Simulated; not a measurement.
**Tl2Hg2SbPdCl8: a short molecular-dynamics run**

Aim: set Tl2Hg2SbPdCl8 (a defect cell, 14 atoms, not relaxed) in motion for 60 steps of 1 fs under a Langevin thermostat at 300 K, and see how temperature, energy and positions respond.

All numbers below are computed with an electronic-structure code (DFT PBE, plane waves, PAW, scalar-relativistic, no spin polarisation).

## (1) The starting structure

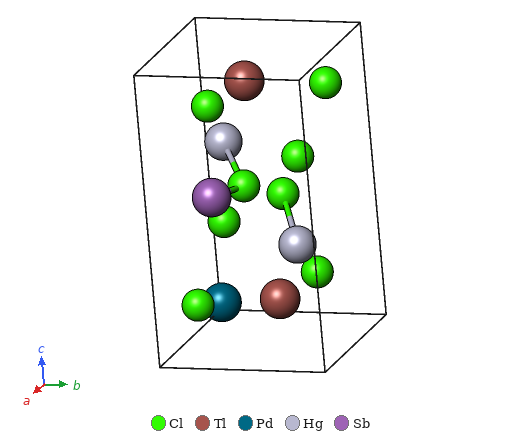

The starting structure, seen slightly off an axis (chlorine green, thallium brown, palladium blue, mercury light grey, antimony purple). Each atom of the cell is drawn once.

Coordinates:

```xyz
14
Lattice="5.8018 3.4943 -0.0218 5.8107 -3.5094 -0.0276 3.3387 -0.0122 -9.4841" Properties=species:S:1:pos:R:3 pbc="T T T"
Cl   12.8680    0.0010   -6.7304
Cl    1.8526   -0.0604   -2.8495
Tl    7.2758   -0.1376   -8.0520
Tl    7.5399    0.0348   -1.4761
Pd    5.8484   -3.5017   -0.1182
Cl    5.7339    0.0786   -4.6320
Cl    9.2215   -0.2222   -4.9186
Hg    3.4417   -0.0954   -5.5528
Hg   11.3404    0.1241   -3.8001
Cl   10.3352    1.8142   -8.2465
Cl    4.6965    1.8326   -1.2152
Cl    4.4716   -1.9379   -1.3248
Cl   10.3205   -1.8194   -8.1250
Sb    7.1417    1.4281   -4.8249
```

## (2) The run

input.yaml

```yaml
crystal:
  lattice:
    - [5.801753, 3.494287, -0.021832]
    - [5.81072, -3.509426, -0.027589]
    - [3.33872, -0.012175, -9.484077]
  atoms:
    - { symbol: Cl, position: [0.908777, 0.902113, 0.704938] }
    - { symbol: Cl, position: [0.065317, 0.081192, 0.300065] }
    - { symbol: Tl, position: [0.36568, 0.400361, 0.846991] }
    - { symbol: Tl, position: [0.611991, 0.598917, 0.152486] }
    - { symbol: Pd, position: [0.001619, 0.999384, 0.009556] }
    - { symbol: Cl, position: [0.366728, 0.34106, 0.486557] }
    - { symbol: Cl, position: [0.616516, 0.675377, 0.515232] }
    - { symbol: Hg, position: [0.115895, 0.140556, 0.584813] }
    - { symbol: Hg, position: [0.882947, 0.842394, 0.396198] }
    - { symbol: Cl, position: [0.903059, 0.379213, 0.866324] }
    - { symbol: Cl, position: [0.630993, 0.105626, 0.126369] }
    - { symbol: Cl, position: [0.069556, 0.620965, 0.13772] }
    - { symbol: Cl, position: [0.386337, 0.900148, 0.853191] }
    - { symbol: Sb, position: [0.675358, 0.263761, 0.506416] }
kpoints:
  mp_grid: { grid: [3, 3, 2] }
magnetization:
  spin_polarized: false
scf:
  occupations: { method: fermi_dirac, width: 0.05 }
hamiltonian:
  pseudopotentials: { kind: paw }
  xc: pbe
basis:
  ecutwfc: 420
md:
  timestep: 1.0
  n_steps: 60
  ensemble: nvt_langevin
  temperature: 300.0
  initial_velocities: maxwell_boltzmann
  seed: 509307
```

Command:

```console
> dft run input.yaml --threads 2 --pin off --max-ram 2560MiB --backend cpu --events-out ev --progress --plain --runs-dir out
```

The program printed:

```text
Warning: md: disabling space-group detection — thermal motion breaks the input geometry's symmetry, so no spatial operation reduces the k-mesh or symmetrises the density; time reversal is kept, so that k and −k are solved as one point where they differ and the mesh holds both, and exact exchange and, on two spinor components, a DFT+U term hold to it where the run has them: on two components no moment then forms, and a state that bears one, which a typed moment (crystal.atoms[].spin; refused beside efield: under a hybrid functional) reaches, can lie lower, under hf by electronvolts; crystal.symmetry.detect: false (a key that needs symmetry detection or time reversal refuses this as the deck is read) with time_reversal: false beside it drops time reversal too
Warning: RAYON_NUM_THREADS=2 ignored (pool sized by the plan → 2); use --threads N
Engine: dft, x86_64-unknown-linux-gnu
Pseudopotentials: kind: paw
Pseudopotential: Cl, paw, valence charge 7, recommended cutoff 420 eV (normal), Cl.paw
Pseudopotential: Tl, paw, valence charge 13, recommended cutoff 420 eV (normal), Tl.paw
Pseudopotential: Pd, paw, valence charge 18, recommended cutoff 420 eV (normal), Pd.paw
Pseudopotential: Hg, paw, valence charge 20, recommended cutoff 420 eV (normal), Hg.paw
Pseudopotential: Sb, paw, valence charge 15, recommended cutoff 420 eV (normal), Sb.paw
Functional definition: PBE
  parameter kappa = 0.804
  parameter beta = 0.06672455060314922
  exchange = pbe_x(kappa = kappa, mu = beta*pi^2/3)
  correlation = pbe_c(beta = beta)
Crystal: 14 atoms, lattice volume = 385.093 Å³
Basis set: ecut = 420 eV, 7533 PW (Γ), exchange–correlation on 96×96×144 points (8 copies of the dense FFT grid, shifted against one another)
Bands: 93, of which v1, the nominal top of the filled ones, is band 78 counted from 1 (77 counted from 0)
Symmetry: 1 space group operations
k-points: 10 of 18 (time reversal used)
Non-local potential: Cl, projectors of the file, l = 0: 2, l = 1: 2, l = 2: 2
Non-local potential: Tl, projectors of the file, l = 0: 2, l = 1: 2, l = 2: 2, l = 3: 1
Non-local potential: Pd, projectors of the file, l = 0: 2, l = 1: 2, l = 2: 2, l = 3: 1
Non-local potential: Hg, projectors of the file, l = 0: 3, l = 1: 2, l = 2: 2, l = 3: 1
Non-local potential: Sb, projectors of the file, l = 0: 2, l = 1: 2, l = 2: 2, l = 3: 2
PAW form: soft (Blöchl's): semilocal exchange-correlation on the pseudo side does not see the compensation charge
PAW one-centre angular grid: Cl, 110 points (default); XC on 64 Gauss nodes
PAW one-centre angular grid: Tl, 590 points (default); XC on 64 Gauss nodes
PAW one-centre angular grid: Pd, 590 points (default); XC on 64 Gauss nodes
PAW one-centre angular grid: Hg, 590 points (default); XC on 64 Gauss nodes
PAW one-centre angular grid: Sb, 590 points (default); XC on 64 Gauss nodes
Initial density: superposition of atomic densities (neutral atoms: chi_scale 0, normalization atom), corrected by the library's trained network
Initial wavefunctions: pseudopotential atomic-orbital guess
Functional: x = pbe(κ = 0.804, μ = 0.2195149727645171), c = pbe(β = 0.06672455060314922)
SCF iter   1: F=—  HF=-72611.491060 eV  |F-HF|=—  |Δ(HF+E_count)|=         —  Δρ=5.24e-3  dr2=2.06e-1  ethr=1.77e-3  ⟨swp⟩=6.1  Hψ=3877  notcnv=0  defer=29
preconditioner: auto → LDOS  [insulator: Δε(μ)=0.218 eV  Ē_g=10.528 eV  σ=0.050 eV  W_gap=0.59  n_scr=92 (ndim 8)  ℏωp=20.8 eV  f_vac=0.076  D(μ)=4.97/eV (n_scr^D=24)  ε∞_Penn≈4.9  β→1.0]
SCF iter   2: F=—  HF=-72611.463064 eV  |F-HF|=—  |Δ(HF+E_count)|=   2.80e-2  Δρ=3.20e-3  dr2=5.43e-2  ethr=1.33e-4  ⟨swp⟩=3.0  Hψ=1919  notcnv=0  defer=39
SCF iter   3: F=—  HF=-72611.454303 eV  |F-HF|=—  |Δ(HF+E_count)|=   8.76e-3  Δρ=1.19e-3  dr2=1.17e-2  ethr=3.50e-5  ⟨swp⟩=2.0  Hψ=1662  notcnv=0  defer=39
SCF iter   4: F=—  HF=-72611.452139 eV  |F-HF|=—  |Δ(HF+E_count)|=   2.16e-3  Δρ=4.39e-4  dr2=1.47e-3  ethr=7.56e-6  ⟨swp⟩=2.0  Hψ=1547  notcnv=0  defer=39
SCF iter   5: F=—  HF=-72611.451943 eV  |F-HF|=—  |Δ(HF+E_count)|=   1.96e-4  Δρ=2.13e-4  dr2=3.57e-4  ethr=9.50e-7  ⟨swp⟩=2.0  Hψ=1417  notcnv=0  defer=39
SCF iter   6: F=—  HF=-72611.451881 eV  |F-HF|=—  |Δ(HF+E_count)|=   6.25e-5  Δρ=1.03e-4  dr2=8.66e-5  ethr=2.30e-7  ⟨swp⟩=2.0  Hψ=1417  notcnv=0  defer=39
SCF iter   7: F=—  HF=-72611.451870 eV  |F-HF|=—  |Δ(HF+E_count)|=   1.08e-5  Δρ=4.98e-5  dr2=1.63e-5  ethr=5.58e-8  ⟨swp⟩=2.0  Hψ=1497  notcnv=0  defer=39
SCF iter   8: F=—  HF=-72611.451855 eV  |F-HF|=—  |Δ(HF+E_count)|=   1.45e-5  Δρ=1.82e-5  dr2=1.91e-6  ethr=1.05e-8  ⟨swp⟩=2.0  Hψ=1547  notcnv=0  defer=39
SCF iter   9: F=—  HF=-72611.451810 eV  |F-HF|=—  |Δ(HF+E_count)|=   4.55e-5  Δρ=6.94e-6  dr2=2.96e-7  ethr=1.24e-9  ⟨swp⟩=2.1  Hψ=1470  notcnv=0  defer=39
SCF iter  10: F=—  HF=-72611.451810 eV  |F-HF|=—  |Δ(HF+E_count)|=   8.75e-9  Δρ=2.86e-6  dr2=4.56e-8  ethr=1.91e-10  ⟨swp⟩=2.0  Hψ=1547  notcnv=0  defer=39
SCF iter  11: F=-72611.451810 eV  HF=-72611.451810 eV  |F-HF|=7.70e-9  |Δ(HF+E_count)|=   1.46e-8  Δρ=1.26e-6  dr2=1.22e-8  ethr=9.03e-12  ⟨swp⟩=4.3  Hψ=3115  notcnv=0
SCF 1 converged in 11 iterations: F = -72611.451810 eV  dr2 = 1.22e-8
md step     0: t =     0.00 fs  T =   278.6 K  F+E_penalty+E_count = -72611.45180985 eV  E_kin = 0.504114 eV  (11 SCF iters)
Initial density: handed on by an earlier stage of this run
Initial wavefunctions: those handed on with the density
iter 1 solved again at ethr=1.05e-6 eV; its pass at ethr=3.10e-3 eV (dr2=1.63e-3 eV) is discarded
SCF iter   1: F=—  HF=-72611.488163 eV  |F-HF|=—  |Δ(HF+E_count)|=         —  Δρ=4.03e-4  dr2=8.74e-4  ethr=1.05e-6  ⟨swp⟩=4.3  Hψ=4268  notcnv=0
preconditioner: auto → LDOS  [insulator: Δε(μ)=0.179 eV  Ē_g=10.516 eV  σ=0.050 eV  W_gap=0.58  n_scr=92 (ndim 8)  ℏωp=20.8 eV  f_vac=0.076  D(μ)=5.70/eV (n_scr^D=28)  ε∞_Penn≈4.9  β→1.0]
SCF iter   2: F=—  HF=-72611.488139 eV  |F-HF|=—  |Δ(HF+E_count)|=   2.42e-5  Δρ=2.69e-4  dr2=5.06e-4  ethr=5.64e-7  ⟨swp⟩=2.0  Hψ=1616  notcnv=0
SCF iter   3: F=—  HF=-72611.488016 eV  |F-HF|=—  |Δ(HF+E_count)|=   1.23e-4  Δρ=8.76e-5  dr2=8.88e-5  ethr=3.27e-7  ⟨swp⟩=2.0  Hψ=1586  notcnv=0
SCF iter   4: F=—  HF=-72611.488025 eV  |F-HF|=—  |Δ(HF+E_count)|=   9.10e-6  Δρ=4.72e-5  dr2=2.15e-5  ethr=5.73e-8  ⟨swp⟩=2.0  Hψ=1450  notcnv=0
SCF iter   5: F=—  HF=-72611.488016 eV  |F-HF|=—  |Δ(HF+E_count)|=   9.51e-6  Δρ=2.11e-5  dr2=3.71e-6  ethr=1.39e-8  ⟨swp⟩=2.0  Hψ=1406  notcnv=0
SCF iter   6: F=—  HF=-72611.487970 eV  |F-HF|=—  |Δ(HF+E_count)|=   4.52e-5  Δρ=8.75e-6  dr2=4.86e-7  ethr=2.39e-9  ⟨swp⟩=2.0  Hψ=1406  notcnv=0
SCF iter   7: F=—  HF=-72611.487970 eV  |F-HF|=—  |Δ(HF+E_count)|=   3.67e-8  Δρ=3.68e-6  dr2=1.02e-7  ethr=3.14e-10  ⟨swp⟩=2.0  Hψ=1583  notcnv=0
SCF iter   8: F=—  HF=-72611.487970 eV  |F-HF|=—  |Δ(HF+E_count)|=   8.15e-9  Δρ=1.75e-6  dr2=1.62e-8  ethr=6.58e-11  ⟨swp⟩=2.2  Hψ=1438  notcnv=0
SCF iter   9: F=-72611.487970 eV  HF=-72611.487970 eV  |F-HF|=2.87e-9  |Δ(HF+E_count)|=   1.37e-9  Δρ=7.81e-7  dr2=3.95e-9  ethr=9.03e-12  ⟨swp⟩=4.0  Hψ=3101  notcnv=0
SCF 2 converged in 9 iterations: F = -72611.487970 eV  dr2 = 3.95e-9
md step     1: t =     1.00 fs  T =   297.1 K  F+E_penalty+E_count = -72611.48797043 eV  E_kin = 0.537677 eV  (9 SCF iters)
iter 1 solved again at ethr=1.32e-6 eV; its pass at ethr=3.10e-3 eV (dr2=2.05e-3 eV) is discarded
SCF iter   1: F=—  HF=-72611.581432 eV  |F-HF|=—  |Δ(HF+E_count)|=         —  Δρ=4.53e-4  dr2=1.27e-3  ethr=1.32e-6  ⟨swp⟩=3.0  Hψ=4045  notcnv=0
preconditioner: auto → LDOS  [insulator: Δε(μ)=0.180 eV  Ē_g=10.517 eV  σ=0.050 eV  W_gap=0.59  n_scr=92 (ndim 8)  ℏωp=20.8 eV  f_vac=0.076  D(μ)=5.70/eV (n_scr^D=28)  ε∞_Penn≈4.9  β→1.0]
```

## (3) The output, continued

Output, continued:

```text
SCF iter   2: F=—  HF=-72611.581336 eV  |F-HF|=—  |Δ(HF+E_count)|=   9.57e-5  Δρ=2.78e-4  dr2=5.58e-4  ethr=8.20e-7  ⟨swp⟩=2.1  Hψ=1615  notcnv=0
SCF iter   3: F=—  HF=-72611.581221 eV  |F-HF|=—  |Δ(HF+E_count)|=   1.15e-4  Δρ=1.26e-4  dr2=1.69e-4  ethr=3.60e-7  ⟨swp⟩=2.0  Hψ=1586  notcnv=0
SCF iter   4: F=—  HF=-72611.581197 eV  |F-HF|=—  |Δ(HF+E_count)|=   2.44e-5  Δρ=6.68e-5  dr2=3.98e-5  ethr=1.09e-7  ⟨swp⟩=2.2  Hψ=1433  notcnv=0
SCF iter   5: F=—  HF=-72611.581190 eV  |F-HF|=—  |Δ(HF+E_count)|=   6.69e-6  Δρ=2.61e-5  dr2=6.36e-6  ethr=2.57e-8  ⟨swp⟩=2.0  Hψ=1406  notcnv=0
SCF iter   6: F=—  HF=-72611.581154 eV  |F-HF|=—  |Δ(HF+E_count)|=   3.59e-5  Δρ=1.01e-5  dr2=6.59e-7  ethr=4.10e-9  ⟨swp⟩=2.1  Hψ=1433  notcnv=0
SCF iter   7: F=—  HF=-72611.581154 eV  |F-HF|=—  |Δ(HF+E_count)|=   1.08e-8  Δρ=4.32e-6  dr2=1.27e-7  ethr=4.25e-10  ⟨swp⟩=2.0  Hψ=1558  notcnv=0
SCF iter   8: F=—  HF=-72611.581154 eV  |F-HF|=—  |Δ(HF+E_count)|=   6.40e-9  Δρ=2.09e-6  dr2=2.37e-8  ethr=8.19e-11  ⟨swp⟩=2.0  Hψ=1406  notcnv=0
SCF iter   9: F=-72611.581154 eV  HF=-72611.581154 eV  |F-HF|=4.31e-9  |Δ(HF+E_count)|=   1.96e-9  Δρ=9.36e-7  dr2=5.88e-9  ethr=9.03e-12  ⟨swp⟩=4.0  Hψ=3103  notcnv=0
SCF 3 converged in 9 iterations: F = -72611.581154 eV  dr2 = 5.88e-9
md step     2: t =     2.00 fs  T =   351.7 K  F+E_penalty+E_count = -72611.58115440 eV  E_kin = 0.636508 eV  (9 SCF iters)
[... from here on, the SCF cycles and remarks between the steps are left out ...]
md step     3: t =     3.00 fs  T =   402.7 K  F+E_penalty+E_count = -72611.72105625 eV  E_kin = 0.728751 eV  (9 SCF iters)
md step     4: t =     4.00 fs  T =   482.2 K  F+E_penalty+E_count = -72611.89728895 eV  E_kin = 0.872694 eV  (9 SCF iters)
md step     5: t =     5.00 fs  T =   596.4 K  F+E_penalty+E_count = -72612.10240787 eV  E_kin = 1.079212 eV  (5 SCF iters)
md step     6: t =     6.00 fs  T =   698.1 K  F+E_penalty+E_count = -72612.32379007 eV  E_kin = 1.263233 eV  (5 SCF iters)
md step     7: t =     7.00 fs  T =   838.8 K  F+E_penalty+E_count = -72612.55474458 eV  E_kin = 1.517914 eV  (6 SCF iters)
md step     8: t =     8.00 fs  T =   949.4 K  F+E_penalty+E_count = -72612.78606763 eV  E_kin = 1.718118 eV  (5 SCF iters)
md step     9: t =     9.00 fs  T =  1041.8 K  F+E_penalty+E_count = -72613.00533972 eV  E_kin = 1.885271 eV  (6 SCF iters)
md step    10: t =    10.00 fs  T =  1122.7 K  F+E_penalty+E_count = -72613.20838948 eV  E_kin = 2.031762 eV  (10 SCF iters)
md step    11: t =    11.00 fs  T =  1215.9 K  F+E_penalty+E_count = -72613.39363541 eV  E_kin = 2.200304 eV  (5 SCF iters)
md step    12: t =    12.00 fs  T =  1293.6 K  F+E_penalty+E_count = -72613.55990913 eV  E_kin = 2.340968 eV  (5 SCF iters)
md step    13: t =    13.00 fs  T =  1407.5 K  F+E_penalty+E_count = -72613.70885088 eV  E_kin = 2.546995 eV  (5 SCF iters)
md step    14: t =    14.00 fs  T =  1425.6 K  F+E_penalty+E_count = -72613.84103690 eV  E_kin = 2.579762 eV  (5 SCF iters)
md step    15: t =    15.00 fs  T =  1478.5 K  F+E_penalty+E_count = -72613.95690939 eV  E_kin = 2.675538 eV  (5 SCF iters)
md step    16: t =    16.00 fs  T =  1494.2 K  F+E_penalty+E_count = -72614.05918489 eV  E_kin = 2.703906 eV  (5 SCF iters)
md step    17: t =    17.00 fs  T =  1584.0 K  F+E_penalty+E_count = -72614.15150202 eV  E_kin = 2.866488 eV  (6 SCF iters)
md step    18: t =    18.00 fs  T =  1640.3 K  F+E_penalty+E_count = -72614.23446706 eV  E_kin = 2.968385 eV  (6 SCF iters)
md step    19: t =    19.00 fs  T =  1611.0 K  F+E_penalty+E_count = -72614.30714370 eV  E_kin = 2.915397 eV  (5 SCF iters)
md step    20: t =    20.00 fs  T =  1622.1 K  F+E_penalty+E_count = -72614.37011416 eV  E_kin = 2.935418 eV  (10 SCF iters)
md step    21: t =    21.00 fs  T =  1632.0 K  F+E_penalty+E_count = -72614.42573303 eV  E_kin = 2.953306 eV  (5 SCF iters)
md step    22: t =    22.00 fs  T =  1574.4 K  F+E_penalty+E_count = -72614.47512782 eV  E_kin = 2.849187 eV  (6 SCF iters)
md step    23: t =    23.00 fs  T =  1587.4 K  F+E_penalty+E_count = -72614.51936662 eV  E_kin = 2.872612 eV  (5 SCF iters)
md step    24: t =    24.00 fs  T =  1571.5 K  F+E_penalty+E_count = -72614.55869505 eV  E_kin = 2.843798 eV  (5 SCF iters)
md step    25: t =    25.00 fs  T =  1556.2 K  F+E_penalty+E_count = -72614.59213272 eV  E_kin = 2.816226 eV  (6 SCF iters)
md step    26: t =    26.00 fs  T =  1555.8 K  F+E_penalty+E_count = -72614.62120274 eV  E_kin = 2.815362 eV  (6 SCF iters)
md step    27: t =    27.00 fs  T =  1575.8 K  F+E_penalty+E_count = -72614.64724450 eV  E_kin = 2.851711 eV  (6 SCF iters)
md step    28: t =    28.00 fs  T =  1628.4 K  F+E_penalty+E_count = -72614.67047981 eV  E_kin = 2.946867 eV  (6 SCF iters)
md step    29: t =    29.00 fs  T =  1643.5 K  F+E_penalty+E_count = -72614.69102507 eV  E_kin = 2.974138 eV  (5 SCF iters)
md step    30: t =    30.00 fs  T =  1679.3 K  F+E_penalty+E_count = -72614.70879416 eV  E_kin = 3.038949 eV  (11 SCF iters)
md step    31: t =    31.00 fs  T =  1649.6 K  F+E_penalty+E_count = -72614.72377928 eV  E_kin = 2.985134 eV  (6 SCF iters)
md step    32: t =    32.00 fs  T =  1667.7 K  F+E_penalty+E_count = -72614.73592406 eV  E_kin = 3.017923 eV  (4 SCF iters)
md step    33: t =    33.00 fs  T =  1650.8 K  F+E_penalty+E_count = -72614.74495574 eV  E_kin = 2.987311 eV  (5 SCF iters)
md step    34: t =    34.00 fs  T =  1634.1 K  F+E_penalty+E_count = -72614.75036642 eV  E_kin = 2.957139 eV  (6 SCF iters)
md step    35: t =    35.00 fs  T =  1669.0 K  F+E_penalty+E_count = -72614.75206553 eV  E_kin = 3.020292 eV  (5 SCF iters)
md step    36: t =    36.00 fs  T =  1649.3 K  F+E_penalty+E_count = -72614.75041989 eV  E_kin = 2.984625 eV  (6 SCF iters)
md step    37: t =    37.00 fs  T =  1690.5 K  F+E_penalty+E_count = -72614.74568540 eV  E_kin = 3.059195 eV  (6 SCF iters)
md step    38: t =    38.00 fs  T =  1677.8 K  F+E_penalty+E_count = -72614.73824505 eV  E_kin = 3.036233 eV  (4 SCF iters)
md step    39: t =    39.00 fs  T =  1651.5 K  F+E_penalty+E_count = -72614.72815847 eV  E_kin = 2.988698 eV  (5 SCF iters)
md step    40: t =    40.00 fs  T =  1587.6 K  F+E_penalty+E_count = -72614.71501050 eV  E_kin = 2.873067 eV  (11 SCF iters)
md step    41: t =    41.00 fs  T =  1582.9 K  F+E_penalty+E_count = -72614.69868740 eV  E_kin = 2.864449 eV  (5 SCF iters)
md step    42: t =    42.00 fs  T =  1545.8 K  F+E_penalty+E_count = -72614.67867570 eV  E_kin = 2.797349 eV  (4 SCF iters)
md step    43: t =    43.00 fs  T =  1571.5 K  F+E_penalty+E_count = -72614.65441190 eV  E_kin = 2.843858 eV  (5 SCF iters)
md step    44: t =    44.00 fs  T =  1542.0 K  F+E_penalty+E_count = -72614.62640224 eV  E_kin = 2.790540 eV  (5 SCF iters)
md step    45: t =    45.00 fs  T =  1454.9 K  F+E_penalty+E_count = -72614.59528852 eV  E_kin = 2.632866 eV  (5 SCF iters)
md step    46: t =    46.00 fs  T =  1396.3 K  F+E_penalty+E_count = -72614.56145035 eV  E_kin = 2.526719 eV  (5 SCF iters)
md step    47: t =    47.00 fs  T =  1390.3 K  F+E_penalty+E_count = -72614.52516333 eV  E_kin = 2.516023 eV  (4 SCF iters)
md step    48: t =    48.00 fs  T =  1294.6 K  F+E_penalty+E_count = -72614.48702981 eV  E_kin = 2.342773 eV  (6 SCF iters)
md step    49: t =    49.00 fs  T =  1275.3 K  F+E_penalty+E_count = -72614.44794191 eV  E_kin = 2.307800 eV  (6 SCF iters)
md step    50: t =    50.00 fs  T =  1198.5 K  F+E_penalty+E_count = -72614.40838535 eV  E_kin = 2.168837 eV  (11 SCF iters)
md step    51: t =    51.00 fs  T =  1175.1 K  F+E_penalty+E_count = -72614.36785601 eV  E_kin = 2.126449 eV  (5 SCF iters)
md step    52: t =    52.00 fs  T =  1166.0 K  F+E_penalty+E_count = -72614.32538991 eV  E_kin = 2.110119 eV  (4 SCF iters)
md step    53: t =    53.00 fs  T =  1092.6 K  F+E_penalty+E_count = -72614.28302992 eV  E_kin = 1.977210 eV  (5 SCF iters)
md step    54: t =    54.00 fs  T =  1050.0 K  F+E_penalty+E_count = -72614.24201979 eV  E_kin = 1.900189 eV  (6 SCF iters)
md step    55: t =    55.00 fs  T =  1018.5 K  F+E_penalty+E_count = -72614.20014835 eV  E_kin = 1.843164 eV  (6 SCF iters)
md step    56: t =    56.00 fs  T =   977.0 K  F+E_penalty+E_count = -72614.15755328 eV  E_kin = 1.767950 eV  (5 SCF iters)
md step    57: t =    57.00 fs  T =   884.8 K  F+E_penalty+E_count = -72614.11620147 eV  E_kin = 1.601187 eV  (4 SCF iters)
md step    58: t =    58.00 fs  T =   835.5 K  F+E_penalty+E_count = -72614.07529761 eV  E_kin = 1.511946 eV  (5 SCF iters)
md step    59: t =    59.00 fs  T =   813.5 K  F+E_penalty+E_count = -72614.03356114 eV  E_kin = 1.472185 eV  (5 SCF iters)
iter 1 solved again at ethr=1.01e-6 eV; its pass at ethr=3.10e-3 eV (dr2=1.56e-3 eV) is discarded
SCF iter   1: F=—  HF=-72613.991765 eV  |F-HF|=—  |Δ(HF+E_count)|=         —  Δρ=6.29e-4  dr2=1.12e-3  ethr=1.01e-6  ⟨swp⟩=3.2  Hψ=4543  notcnv=0
preconditioner: auto → LDOS  [metal: Δε(μ)=0.023 eV  Ē_g=10.366 eV  σ=0.050 eV  W_gap=0.12  n_scr=92 (ndim 8)  ℏωp=20.8 eV  f_vac=0.066  D(μ)=7.24/eV (n_scr^D=30)  β→1.0]
SCF iter   2: F=—  HF=-72613.991665 eV  |F-HF|=—  |Δ(HF+E_count)|=   1.01e-4  Δρ=2.62e-4  dr2=4.64e-4  ethr=7.22e-7  ⟨swp⟩=2.0  Hψ=1589  notcnv=0
SCF iter   3: F=—  HF=-72613.991536 eV  |F-HF|=—  |Δ(HF+E_count)|=   1.29e-4  Δρ=1.05e-4  dr2=8.45e-5  ethr=2.99e-7  ⟨swp⟩=2.0  Hψ=1670  notcnv=0
SCF iter   4: F=—  HF=-72613.991525 eV  |F-HF|=—  |Δ(HF+E_count)|=   1.14e-5  Δρ=3.95e-5  dr2=1.35e-5  ethr=5.45e-8  ⟨swp⟩=2.0  Hψ=1586  notcnv=0
SCF iter   5: F=—  HF=-72613.991503 eV  |F-HF|=—  |Δ(HF+E_count)|=   2.24e-5  Δρ=2.28e-5  dr2=4.44e-6  ethr=8.68e-9  ⟨swp⟩=2.0  Hψ=1403  notcnv=0
SCF iter   6: F=—  HF=-72613.991502 eV  |F-HF|=—  |Δ(HF+E_count)|=   5.18e-7  Δρ=1.53e-5  dr2=2.09e-6  ethr=2.86e-9  ⟨swp⟩=3.0  Hψ=1514  notcnv=0
SCF iter   7: F=—  HF=-72613.991502 eV  |F-HF|=—  |Δ(HF+E_count)|=   2.35e-7  Δρ=9.18e-6  dr2=8.44e-7  ethr=1.35e-9  ⟨swp⟩=1.6  Hψ=936  notcnv=0
SCF iter   8: F=—  HF=-72613.991502 eV  |F-HF|=—  |Δ(HF+E_count)|=   1.29e-7  Δρ=4.58e-6  dr2=1.84e-7  ethr=5.45e-10  ⟨swp⟩=2.9  Hψ=1592  notcnv=0
SCF iter   9: F=—  HF=-72613.991502 eV  |F-HF|=—  |Δ(HF+E_count)|=   2.63e-8  Δρ=2.00e-6  dr2=3.50e-8  ethr=1.19e-10  ⟨swp⟩=2.0  Hψ=1380  notcnv=0
SCF iter  10: F=-72613.991502 eV  HF=-72613.991502 eV  |F-HF|=8.85e-9  |Δ(HF+E_count)|=   2.74e-9  Δρ=1.15e-6  dr2=1.32e-8  ethr=9.03e-12  ⟨swp⟩=4.0  Hψ=3036  notcnv=0
SCF 61 converged in 10 iterations: F = -72613.991502 eV  dr2 = 1.32e-8
md step    60: t =    60.00 fs  T =   798.9 K  F+E_penalty+E_count = -72613.99150163 eV  E_kin = 1.445674 eV  (10 SCF iters)
SCF converged after 10 iterations
Free energy (F): -72613.991502 eV
Harris-Foulkes:  -72613.991502 eV  (|F-HF|=8.85e-9)
Internal energy: -72613.936835 eV  (E = F + TS)
E sigma→0 (E₀):  -72613.964168 eV
Entropy (-TS):   -0.054667 eV (-3.905 meV/atom)
Fermi energy:    5.722559 eV
--- Per-component energies (eV) ---
  E_band       = -1866.984085
  E_kinetic    = 3878.744781
  E_local      = -17386.651646  (includes V_loc(G=0)·N_el)
  E_nonlocal   = 1591.926232
  E_hartree    = 7176.994179
  E_xc         = -2062.998240
  E_vxc        = -2087.203749  (∫ρ·V_xc dr)
  E_paw        = -53811.936759  (= ΣΔE_a)
  E_vpaw       = -2217.794728  (= ΣTr[D̂ρ^β])
  E_aug_tail   = 0.002846  (compensation charges beyond the density's cutoff)
  E_ewald      = -12000.018228
  E_smearing   = -0.054667  (= −TS)
  E_closure    = 0.000000  (closes the sum)
  Σ components = -72613.991502   (vs F -72613.991502, Δ=0.00e0)
--- Forces (eV/Å), atoms counted from 1 ---
  atom   1  Cl    -0.57263045    -0.09829172    -0.06872043
  atom   2  Cl    -0.65524899    -0.26910286    -0.46433228
  atom   3  Tl     0.05448577     0.01860883    -0.18446665
  atom   4  Tl     0.01537380    -0.20765909    -0.15840797
  atom   5  Pd    -1.05880114    -0.87533297    -0.70644892
  atom   6  Cl     0.90166721     1.95281242    -0.97829622
  atom   7  Cl    -0.59209261    -0.11876652    -0.04792815
  atom   8  Hg     1.52435163     1.11693354    -0.43739363
  atom   9  Hg     1.24399669    -1.45978699     0.22323534
  atom  10  Cl     0.44184030    -0.77080352     0.79247661
  atom  11  Cl     0.12072332    -0.16697478    -0.03293535
  atom  12  Cl    -0.16472238     0.30741970     1.33134253
  atom  13  Cl     0.40752302     1.33182939     0.68871625
  atom  14  Sb    -1.66645824    -0.76088170     0.04315679
  max |Σ_I F_I| component: 7.93e-6 eV/Å
--- MD trajectory: 60 steps, t = 0.0 → 60.0 fs ---
  final state: T = 798.9 K   F+E_penalty+E_count = -72613.99150163 eV   E_kin = 1.445674 eV
```

Wall time 17 min (2 threads of an x86-64 CPU, shared host); peak memory 1.2 GiB.

(Part 1 of 2 ends here.)
